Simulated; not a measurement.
# Match the bands to the compounds

WSi₂N₄ and WGe₂N₄ in single layers of one structure, both calculated with the PBE functional. They differ in one element alone, Si and Ge, which stand in one column of the periodic table. Each panel has its zero at its own valence-band top.

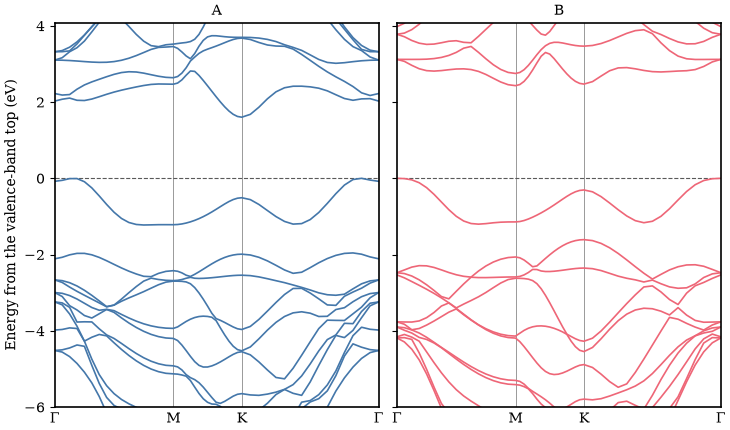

**Which panel shows which compound? The gap falls down the column in these runs.**

A is WGe₂N₄ and B is WSi₂N₄.

| compound | a (Å) | gap on the path (eV) | kind | valence top | conduction bottom |
| --- | --- | --- | --- | --- | --- |
| WSi₂N₄ | 2.89 | 2.43 | indirect | Γ | M |
| WGe₂N₄ | 3.00 | 1.60 | indirect | between Γ and K (about 12 % of the way from Γ) | K |

Both gaps are indirect on this path. Spin–orbit coupling is left out, which matters most for the heaviest of them.

Run times and hardware (SCF, bands and DOS, PBE-D3(BJ), 7 atoms, k-mesh 18×18×1, cutoff 420 eV), all on 2 threads of Arm Neoverse V2, shared host:

| formula | wall time |
| --- | --- |
| Si2WN4 | 21 s |
| Ge2WN4 | 24 s |
